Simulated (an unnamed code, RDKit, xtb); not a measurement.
**C2H9BSi3: which of the isomers drawn lies lowest?**

A sample of isomers of C2H9BSi3 is drawn. Aim: find which of them has the lowest free energy at 298.15 K, then its properties. The sample is small against all isomers, and the most stable one of this formula need not be in it.

Plan: many cheap relaxations first (GFN2-xTB), then density-functional screening, relaxation at r2SCAN-D4/def2-SVP, vibrations (at GFN2-xTB) and a final energy. The numbers are computed, not measured.

## Step 1: Candidates

Isomers were taken from a list of plausible structures; this is a sample, not all of them. That gives 5 candidates.

```tsv
label	SMILES	spin
c054	B[SiH2][Si@@H]([SiH3])C#C	singlet
c419	B[SiH2][SiH2][SiH2]C#C	singlet
c525	B[Si]([SiH3])([SiH3])C#C	singlet
c726	B[Si@@H](C#C)[SiH2][SiH3]	singlet
c729	B[Si@@H]([SiH3])[SiH2]C#C	singlet
```

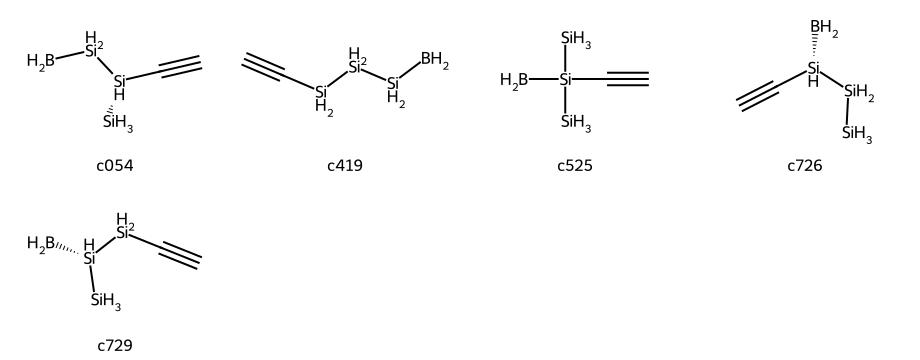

Structural formulas of the candidates.

Candidates are built by distance geometry, with a force field where one applies, in up to four conformers (letters a to d).

## Step 2: First filter: tight binding

All 17 starts are relaxed the same way. One of them, c419a (taken from a list of positional isomers, embedded by distance geometry and UFF), in full:

start.xyz reads:

```xyz
15
c419a
C      0.034344     2.467084    -1.668646
C     -0.564953     3.511439    -1.746917
B     -2.580342     1.261648     0.636319
Si    -1.585268    -0.353610     0.757485
Si    -0.534666    -0.729976    -1.137779
Si     0.883438     0.909103    -1.587183
H     -2.307283     2.155934     1.323801
H     -3.438793     1.378934    -0.184201
H     -2.493324    -1.475635     1.010496
H     -0.608905    -0.245026     1.855344
H      0.196706    -2.045792    -1.111448
H     -1.518985    -0.793744    -2.263524
H      1.895397     0.977075    -0.475112
H      1.650976     0.642480    -2.838165
H     -1.172248     4.460939    -1.833337
```

Started as:

```sh
$ xtb start.xyz --gfn 2 --opt
```

The program printed, shortened:

```text
* xtb version 6.7.1
[...]
          :  # basis functions                  51          :
[...]
          :  # electrons                        32          :
[...]
          :  Hamiltonian                  GFN2-xTB          :
[...]
          :  net charge                          0          :
          :  unpaired electrons                  0          :
[...]
   *** convergence criteria satisfied after 16 iterations ***
[...]
   *** GEOMETRY OPTIMIZATION CONVERGED AFTER 17 ITERATIONS ***
[...]
   *** convergence criteria satisfied after 3 iterations ***
[...]
         ::                     SUMMARY                     ::
         :::::::::::::::::::::::::::::::::::::::::::::::::::::
         :: total energy             -15.155657317657 Eh    ::
         :: gradient norm              0.000916735949 Eh/a0 ::
         :: HOMO-LUMO gap              1.898079474244 eV    ::
         ::.................................................::
         :: SCC energy               -15.401243273643 Eh    ::
         :: -> isotropic ES            0.039662824286 Eh    ::
         :: -> anisotropic ES          0.000954297717 Eh    ::
         :: -> anisotropic XC          0.014258826994 Eh    ::
         :: -> dispersion             -0.012350106189 Eh    ::
         :: repulsion energy           0.245585955986 Eh    ::
         :: add. restraining           0.000000000000 Eh    ::
         :: total charge               0.000000000000 e     ::
         :::::::::::::::::::::::::::::::::::::::::::::::::::::
[...]
        16        2.0000           -0.3469927              -9.4422 (HOMO)
        17                         -0.2772396              -7.5441 (LUMO)
[...]
     #   Z          covCN         q      C6AA      α(0)
     1   6 C        1.861    -0.144    35.228     9.587
     2   6 C        1.910    -0.086    33.463     9.342
     3   5 B        2.821     0.165    18.770     7.237
     4  14 Si       3.704     0.302   102.183    19.359
     5  14 Si       3.703     0.294   102.387    19.378
     6  14 Si       3.655     0.378   100.538    19.222
     7   1 H        0.939    -0.109     5.892     3.795
     8   1 H        0.939    -0.109     5.867     3.787
     9   1 H        0.915    -0.130     6.738     4.060
    10   1 H        0.914    -0.141     7.237     4.208
    11   1 H        0.916    -0.129     6.704     4.050
    12   1 H        0.915    -0.138     7.127     4.176
    13   1 H        0.916    -0.117     6.191     3.892
    14   1 H        0.917    -0.102     5.639     3.714
[...]
     #   Z sym  total        # sym  WBO       # sym  WBO       # sym  WBO
 ---------------------------------------------------------------------------
     1   6 C    3.935 --     2 C    2.914     6 Si   0.933
     2   6 C    3.974 --     1 C    2.914    15 H    0.968
     3   5 B    3.148 --     8 H    0.992     7 H    0.992     4 Si   0.964
     4  14 Si   3.646 --     3 B    0.964     9 H    0.892    10 H    0.891
                             5 Si   0.803
     5  14 Si   3.658 --    11 H    0.892    12 H    0.892     6 Si   0.828
                             4 Si   0.803
     6  14 Si   3.717 --     1 C    0.933    14 H    0.885    13 H    0.885
                             5 Si   0.828
     7   1 H    0.988 --     3 B    0.992
     8   1 H    0.988 --     3 B    0.992
     9   1 H    0.983 --     4 Si   0.892
    10   1 H    0.980 --     4 Si   0.891
[...]
molecular dipole:
                 x           y           z       tot (Debye)
 q only:        0.139      -0.182      -0.047
   full:       -0.199       0.082       0.009       0.547
molecular quadrupole (traceless):
[...]
          | TOTAL ENERGY              -15.155657317657 Eh   |
          | GRADIENT NORM               0.000916735949 Eh/α |
          | HOMO-LUMO GAP               1.898079474244 eV   |
           -------------------------------------------------
[...]
```

## Step 3: The minima found

17 of the 17 relaxations converged; 2 ended on a minimum already found. 15 distinct structures remain:

```tsv
label	start	SMILES after	spin	energy (kcal/mol)
c054d	drawn	B[SiH2][Si@@H]([SiH3])C#C	singlet	0.0
c525a	drawn	B[Si]([SiH3])([SiH3])C#C	singlet	0.3
c054b	drawn	B[SiH2][Si@@H]([SiH3])C#C	singlet	0.5
c054c	drawn	B[SiH2][Si@@H]([SiH3])C#C	singlet	0.7
c726a	drawn	B[Si@@H](C#C)[SiH2][SiH3]	singlet	0.8
c419a	drawn	B[SiH2][SiH2][SiH2]C#C	singlet	1.0
c729d	drawn	B[Si@@H]([SiH3])[SiH2]C#C	singlet	1.1
c726c	drawn	B[Si@@H](C#C)[SiH2][SiH3]	singlet	1.2
c729a	drawn	B[Si@@H]([SiH3])[SiH2]C#C	singlet	1.2
c419b	drawn	B[SiH2][SiH2][SiH2]C#C	singlet	1.2
c729b	drawn	B[Si@@H]([SiH3])[SiH2]C#C	singlet	1.4
c419d	drawn	B[SiH2][SiH2][SiH2]C#C	singlet	1.4
c419c	drawn	B[SiH2][SiH2][SiH2]C#C	singlet	1.7
c729c	drawn	B[Si@@H]([SiH3])[SiH2]C#C	singlet	1.8
c054a	drawn	B[SiH2][Si@@H]([SiH3])C#C	singlet	2.9
```

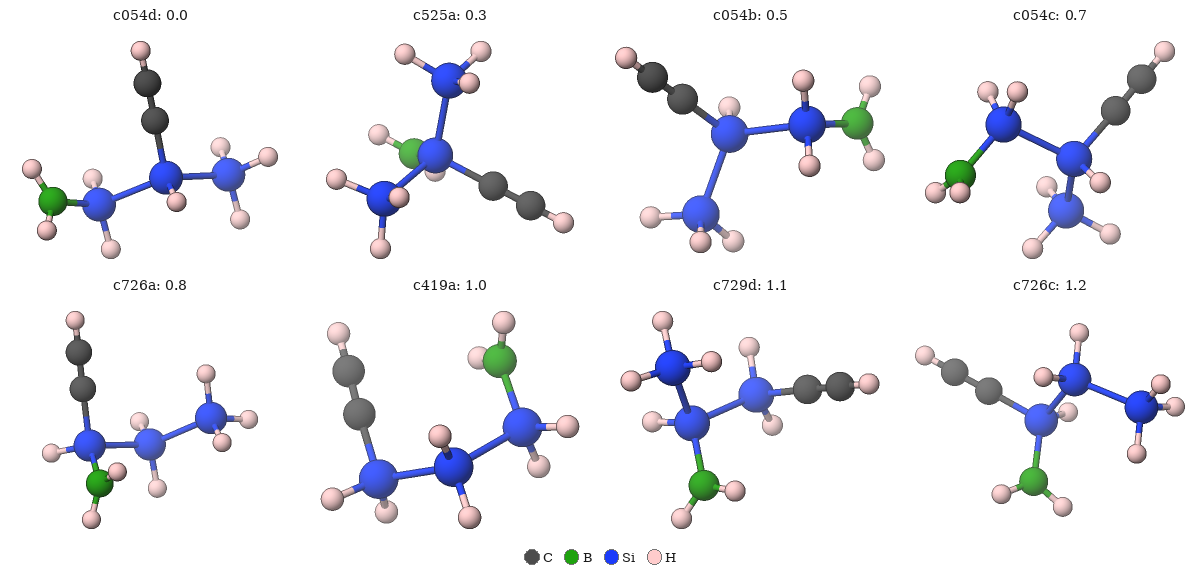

The 8 lowest minima that did not fall apart, with their GFN2-xTB energies in kcal/mol.

## Step 4: Second filter: single points

A choice of the minima (the low ones first, few conformers of a pattern, up to a cap) and the lowest that fell apart get a single point at r2SCAN-D4/def2-SVP on the tight-binding geometry, and one at HF/STO-3G for comparison. The lowest singlets are also tried as triplets at the same geometry (label ending in t). Within 40 kcal/mol but not screened, among others: c054c, c729b, c419d, c419c, c729c, c054a. The first, c054d:

input.yaml reads:

```yaml
crystal:
  periodic: [false, false, false]
  atoms:
    - {symbol: C, position_ang: [-0.511073, 0.465854, -1.843200]}
    - {symbol: C, position_ang: [-0.006011, 1.346037, -2.490006]}
    - {symbol: B, position_ang: [-4.420901, 0.452250, -1.671481]}
    - {symbol: Si, position_ang: [-3.467711, -1.221837, -1.769813]}
    - {symbol: Si, position_ang: [-1.301657, -0.920126, -0.896813]}
    - {symbol: Si, position_ang: [0.148358, -2.732823, -0.923911]}
    - {symbol: H, position_ang: [-5.023106, 0.760859, -0.715006]}
    - {symbol: H, position_ang: [-4.343062, 1.249199, -2.526342]}
    - {symbol: H, position_ang: [-3.259597, -1.814335, -3.105671]}
    - {symbol: H, position_ang: [-4.011505, -2.361432, -1.001629]}
    - {symbol: H, position_ang: [-1.378386, -0.350136, 0.469856]}
    - {symbol: H, position_ang: [-0.393747, -3.837423, -0.126543]}
    - {symbol: H, position_ang: [0.354275, -3.242243, -2.280496]}
    - {symbol: H, position_ang: [1.475413, -2.437114, -0.378053]}
    - {symbol: H, position_ang: [0.432377, 2.122046, -3.050526]}
basis:
  gaussian:
    orbitals: def2-SVP
total_charge: 0
hamiltonian:
  xc: {name: r2SCAN}
  dispersion: d4
scf:
  lower_state_search: "off"
output:
  orbitals: {seedname: orbitals}
```

Started as:

```sh
$ dft run input.yaml --threads 2 --pin off --max-ram 5220MiB --events-out events.jsonl --progress --plain --runs-dir runs
```

The program printed, shortened:

```text
Warning: RAYON_NUM_THREADS=2 ignored (pool sized by the plan → 2); use --threads N
Functional definition: r2SCAN
  name "r2SCAN"
[...]
1580 factors; their error is unknown
[...]
mean field -26512.96603215 eV, -974.3335305477 hartree, gradient 4.4e-6 eV, S^2 0.000000; 0 other end points of the search recorded, 0 dependent functions left out
reference -26512.96604637 eV, -974.3335310701 hartree; 34, 34 occupied and 107, 107 virtual orbitals, 1580 factors
Total energy: -26513.07130428 eV, -974.3373992271 hartree
Checks for a lower state left out: stability, starts, cluster_reference, orbital_swaps, neighbouring_geometries, increment
```

It took 9.7 s on 2 threads of Intel Xeon at 2.50GHz (Skylake/Cascade Lake), shared host; peak memory 0.19 GiB.

Relative energies in kcal/mol, each column from its lowest structure that stays in one piece:

```tsv
label	SMILES	spin	GFN2-xTB	HF/STO-3G	r2SCAN-D4/def2-SVP
c729a	B[Si@@H]([SiH3])[SiH2]C#C	singlet	1.2	0.7	0.0
c525a	B[Si]([SiH3])([SiH3])C#C	singlet	0.3	0.0	0.1
c729d	B[Si@@H]([SiH3])[SiH2]C#C	singlet	1.1	0.6	0.1
c419a	B[SiH2][SiH2][SiH2]C#C	singlet	1.0	1.9	1.4
c054d	B[SiH2][Si@@H]([SiH3])C#C	singlet	0.0	2.0	2.3
c726a	B[Si@@H](C#C)[SiH2][SiH3]	singlet	0.8	1.7	2.4
c419b	B[SiH2][SiH2][SiH2]C#C	singlet	1.2	2.2	2.4
c726c	B[Si@@H](C#C)[SiH2][SiH3]	singlet	1.2	1.6	2.5
c054b	B[SiH2][Si@@H]([SiH3])C#C	singlet	0.5	2.2	3.0
c525at	B[Si]([SiH3])([SiH3])C#C	triplet	–	–	68.4
c729at	B[Si@@H]([SiH3])[SiH2]C#C	triplet	–	–	73.0
```

## Step 5: Relaxing the best candidates

5 candidates are relaxed at r2SCAN-D4/def2-SVP (chosen among the lowest in one piece, one conformer a pattern). The first, c729a:

input.yaml reads:

```yaml
crystal:
  periodic: [false, false, false]
  atoms:
    - {symbol: C, position_ang: [-1.730333, -1.632901, -1.487708]}
    - {symbol: C, position_ang: [-2.066222, -1.510049, -2.635709]}
    - {symbol: B, position_ang: [1.551538, 0.510252, -0.207943]}
    - {symbol: Si, position_ang: [-0.052256, 0.207994, 0.831859]}
    - {symbol: Si, position_ang: [-1.551805, 1.984985, 0.606930]}
    - {symbol: Si, position_ang: [-1.178922, -1.768712, 0.273516]}
    - {symbol: H, position_ang: [1.498772, 0.527465, -1.378914]}
    - {symbol: H, position_ang: [2.600801, 0.702207, 0.275791]}
    - {symbol: H, position_ang: [0.184641, 0.078844, 2.295549]}
    - {symbol: H, position_ang: [-0.986794, 3.279119, 1.003351]}
    - {symbol: H, position_ang: [-1.990620, 2.130715, -0.782103]}
    - {symbol: H, position_ang: [-2.757442, 1.797884, 1.416385]}
    - {symbol: H, position_ang: [-0.383245, -3.005172, 0.340157]}
    - {symbol: H, position_ang: [-2.403759, -2.005606, 1.051285]}
    - {symbol: H, position_ang: [-2.367923, -1.415463, -3.640019]}
basis:
  gaussian:
    orbitals: def2-SVP
hamiltonian:
  xc: r2scan
  dispersion: d4
scf:
  lower_state_search: "off"
relax:
  f_tol: 0.006
```

Started as:

```sh
$ dft run input.yaml --threads 2 --pin off --max-ram 5220MiB --events-out events.jsonl --progress --plain --runs-dir runs
```

The program printed, shortened:

```text
Warning: RAYON_NUM_THREADS=2 ignored (pool sized by the plan → 2); use --threads N
[...]
[... 2 set-up lines as earlier in the session ...]
[...]
1580 factors; their error is unknown
[...]
mean field -26513.06329361 eV, -974.3371048403 hartree, gradient 3.7e-6 eV, S^2 0.000000; 0 other end points of the search recorded, 0 dependent functions left out
[...]
reference -26513.06330759 eV, -974.3371053542 hartree; 34, 34 occupied and 107, 107 virtual orbitals, 1580 factors
relax step   1: F+E_penalty+E_count = -26513.17110924 eV  Δ(F+E_penalty+E_count) = +0.000e0 eV  max|allowed force component| = 2.119e0 eV/Å  Δτ_max = 0.0000 Å  (19 SCF iters, accepted)
[...]
relax step   7: F+E_penalty+E_count = -26513.38789186 eV  Δ(F+E_penalty+E_count) = -2.035e-4 eV  max|allowed force component| = 1.509e-2 eV/Å  Δτ_max = 0.0135 Å  (22 SCF iters, accepted)
[...]
Atom 6 at     1.390147     0.416939    -1.413565 Å, force    -0.000115     0.000294    -0.001204 eV/Å
Atom 7 at     2.670706     0.641758     0.203641 Å, force     0.000254    -0.000248    -0.000122 eV/Å
Atom 8 at     0.227180     0.154857     2.440029 Å, force    -0.000357     0.000261     0.000798 eV/Å
Atom 9 at    -1.114134     3.210578     0.990444 Å, force     0.000125     0.001636     0.000420 eV/Å
Atom 10 at    -1.787586     1.982574    -0.997129 Å, force     0.000241    -0.000551    -0.000337 eV/Å
Atom 11 at    -2.901968     1.574339     1.130940 Å, force    -0.001098    -0.000289     0.000603 eV/Å
Atom 12 at    -0.276974    -2.979432     0.360394 Å, force    -0.000179     0.000488    -0.000073 eV/Å
Atom 13 at    -2.332537    -2.008687     1.207566 Å, force    -0.000273    -0.000140    -0.000058 eV/Å
Atom 14 at    -2.434491    -1.075685    -3.550066 Å, force    -0.000479     0.000246    -0.001238 eV/Å
Dipole moment:    -0.002356     0.036793    -0.111803 e Å
Checks for a lower state left out: stability, starts, cluster_reference, orbital_swaps, neighbouring_geometries, increment
```

Run time: 4.7 min. Hardware: 2 threads of Intel Xeon at 2.50GHz (Skylake/Cascade Lake), shared host; peak memory 0.21 GiB.

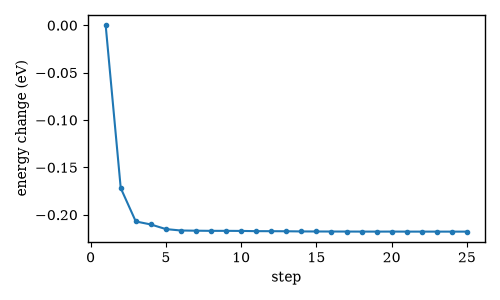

Energy along the run, all evaluated steps.

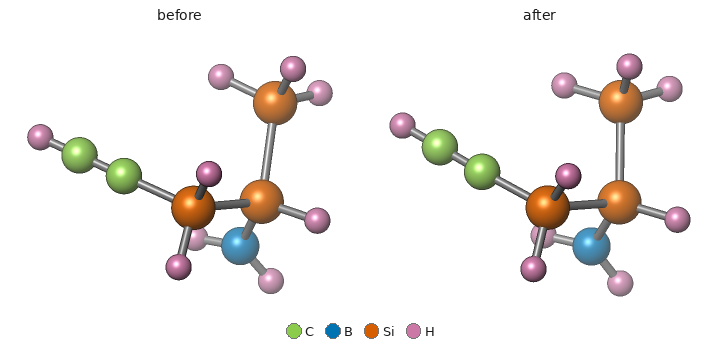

Before and after, at one scale.

After the run. Bond lengths: C1–C2 1.222 Å, B3–Si4 1.993 Å, Si4–Si5 2.358 Å, C1–Si6 1.832 Å, Si4–Si6 2.359 Å, B3–H7 1.208 Å, B3–H8 1.207 Å, Si4–H9 1.499 Å, Si5–H10 1.495 Å, Si5–H11 1.493 Å, Si5–H12 1.495 Å, Si6–H13 1.494 Å, Si6–H14 1.495 Å, C2–H15 1.076 Å. Some angles: C2–C1–Si6 176.8°, B3–Si4–Si5 108.3°, B3–Si4–Si6 108.9°, Si5–Si4–Si6 103.0°, C1–Si6–Si4 107.0°, C1–C2–H15 179.5°, B3–Si4–H9 116.8°, Si5–Si4–H9 109.4°, Si6–Si4–H9 109.4°, Si4–B3–H7 118.3°.

## Step 6: Ranking at r2SCAN-D4/def2-SVP

```tsv
label	spin	r2SCAN-D4/def2-SVP (kcal/mol)	r2SCAN-D4/def2-SVP, relaxed (kcal/mol)	time	note
c419a	singlet	1.4	0.0	5.7 min	rearranged to [CH]1[BH2]2[SiH2][SiH2][SiH2][C]12 ‡
c729a	singlet	0.0	17.9	4.7 min	
c525a	singlet	0.1	18.0	2.1 min	
c726a	singlet	2.4	18.8	8.2 min	
c054d	singlet	2.3	19.5	89 s
```

‡ marks the bonded skeleton alone, with all bonds drawn single: no Lewis structure was assigned that passes a check against the bond lengths.

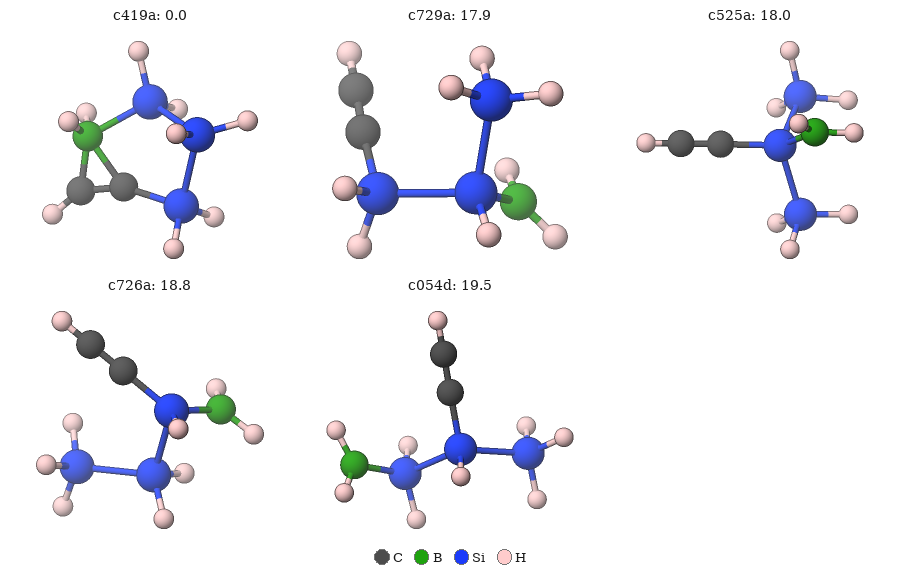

The relaxed structures, with energies at r2SCAN-D4/def2-SVP in kcal/mol.

## Step 7: Are they minima? Harmonic frequencies

The lowest few in one piece go on as finalists. In this search the thermal terms come from GFN2-xTB at its own nearest minimum. The first, c419a:

start.xyz reads:

```xyz
15
c419a
C     -0.473474     1.964881    -0.856971
C     -1.188186     3.027162    -0.776034
B     -2.121433     1.856299    -0.177947
Si    -1.480014     0.031012     0.482032
Si    -0.404649    -1.141793    -1.256375
Si     0.848772     0.818123    -1.534882
H     -2.259233     1.990968     1.038504
H     -3.080013     1.529016    -0.854893
H     -2.665330    -0.625958     1.114944
H     -0.405570     0.196978     1.515047
H      0.362416    -2.377978    -0.916051
H     -1.268679    -1.382752    -2.453209
H      2.055214     0.875498    -0.655272
H      1.216543     1.277964    -2.907300
H     -1.280271     4.081433    -1.024460
```

Started as:

```sh
$ xtb start.xyz --gfn 2 --ohess tight
```

The program printed, shortened:

```text
* xtb version 6.7.1
[...]
          :  # basis functions                  51          :
[...]
          :  # electrons                        32          :
[...]
          :  Hamiltonian                  GFN2-xTB          :
[...]
          :  net charge                          0          :
          :  unpaired electrons                  0          :
[...]
   *** convergence criteria satisfied after 17 iterations ***
[...]
   *** GEOMETRY OPTIMIZATION CONVERGED AFTER 15 ITERATIONS ***
[...]
   *** convergence criteria satisfied after 3 iterations ***
[...]
         ::                     SUMMARY                     ::
         :::::::::::::::::::::::::::::::::::::::::::::::::::::
         :: total energy             -15.160589007846 Eh    ::
         :: gradient norm              0.001138482024 Eh/a0 ::
         :: HOMO-LUMO gap              2.915125169590 eV    ::
         ::.................................................::
         :: SCC energy               -15.376575180792 Eh    ::
         :: -> isotropic ES            0.047514186567 Eh    ::
         :: -> anisotropic ES         -0.001072621596 Eh    ::
         :: -> anisotropic XC          0.012245584249 Eh    ::
         :: -> dispersion             -0.014015122651 Eh    ::
         :: repulsion energy           0.215986172946 Eh    ::
         :: add. restraining           0.000000000000 Eh    ::
         :: total charge               0.000000000000 e     ::
         :::::::::::::::::::::::::::::::::::::::::::::::::::::
[...]
        16        2.0000           -0.3367639              -9.1638 (HOMO)
        17                         -0.2296350              -6.2487 (LUMO)
[...]
molecular dipole:
                 x           y           z       tot (Debye)
 q only:        0.567      -0.313      -0.415
   full:        0.435       0.235      -0.516       1.816
molecular quadrupole (traceless):
[...]
          | TOTAL ENERGY              -15.160589007844 Eh   |
          | TOTAL ENTHALPY            -15.060669334313 Eh   |
          | TOTAL FREE ENERGY         -15.106736738346 Eh   |
          | GRADIENT NORM               0.001138446281 Eh/α |
[...]
```

## Step 8: Thermal terms of the finalists

As xtb prints them, at 298.15 K, with its own treatment of low modes:

```tsv
label	SMILES	spin	lowest mode (cm⁻¹)	zero-point (kcal/mol)	G − E (kcal/mol)
c419a	[CH]1[BH2]2[SiH2][SiH2][SiH2][C]12 ‡	singlet	71	55.5	33.8
c729a	B[Si@@H]([SiH3])[SiH2]C#C	singlet	17	54.4	30.5
c525a	B[Si]([SiH3])([SiH3])C#C	singlet	37	54.3	30.0
c726a	B[Si@@H](C#C)[SiH2][SiH3]	singlet	14	54.4	30.6
c054d	B[SiH2][Si@@H]([SiH3])C#C	singlet	17	54.3	30.4
```

‡ marks the bonded skeleton alone, with all bonds drawn single: no Lewis structure was assigned that passes a check against the bond lengths.

(Part 1 of 2 ends here.)
